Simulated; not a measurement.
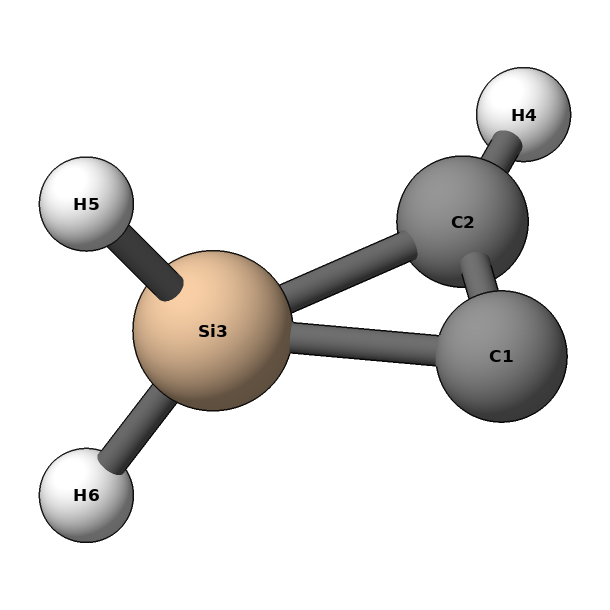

The questions are on Mulliken charges. State: neutral, doublet. The computed structure is the end point of a PBE0-D4/def2-TZVP optimisation. No frequency run is at hand to confirm it as a minimum. Method: UKS PBE0-D4/def2-TZVP.

List the Mulliken charges.

| atom | value (e) |
| --- | --- |
| C1 | −0.19 |
| C2 | −0.16 |
| Si3 | 0.18 |
| H4 | 0.17 |
| H5 | 0.00 |
| H6 | 0.00 |

Mulliken values depend strongly on the basis set and can even reverse the polarity of a bond.

The PBE0-D4/def2-TZVP run behind this (6 atoms in its input) took 22 s on 2 threads of Arm Neoverse V1. The host was shared with other jobs. The program was a development build.
